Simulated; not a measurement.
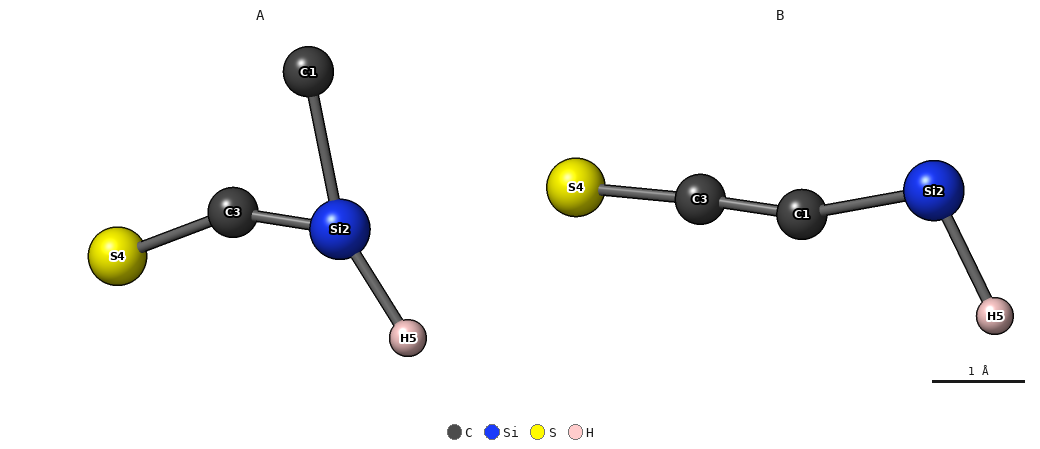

Two geometries of C₂HSSi (multiplicity 2), drawn at one scale. One is the start of a relaxation, the other its converged end. A ball-and-stick model, seen at a tilt.

Level of theory: UKS PBE-D4/def2-SVP. Set-up: force threshold 0.03 eV/Å; at most 250 steps.

Question: Which of the two is the end point?

Answer: Structure B is the relaxed one. After 18 accepted moves (20 points after the start) the energy has fallen by 182.9 kcal/mol. Largest force component: 27 eV/Å at the start, 0.011 eV/Å at the end. The line search rejected the trial steps at points 13, 19 of the run, counted from 0. C1 moves most after the best rigid fit: 1.67 Å. By element the largest moves are C 1.67 Å, Si 1.08 Å, S 1.04 Å, H 0.92 Å. Near-neighbour distances that change, for instance: Si2–S4 2.896 → 4.580 Å, Si2–C3 1.362 → 3.003 Å, C1–C3 1.931 → 1.293 Å, Si2–H5 1.420 → 1.533 Å. New bonds form, among them: C1–C3 (1.93 → 1.29 Å). Bonds break, among them: Si2–C3 (1.36 → 3.00 Å). Bond angles that change, for instance: C1–Si2–H5 155.6° → 105.7°.

The run behind this (5 atoms in its input) took 36 s on 2 threads of Arm Neoverse V1. The command was `dft run in.yaml --threads 2 --pin off --events-out ev --progress --plain --max-ram 4352MiB`. The host was shared with other jobs. The program was a development build.
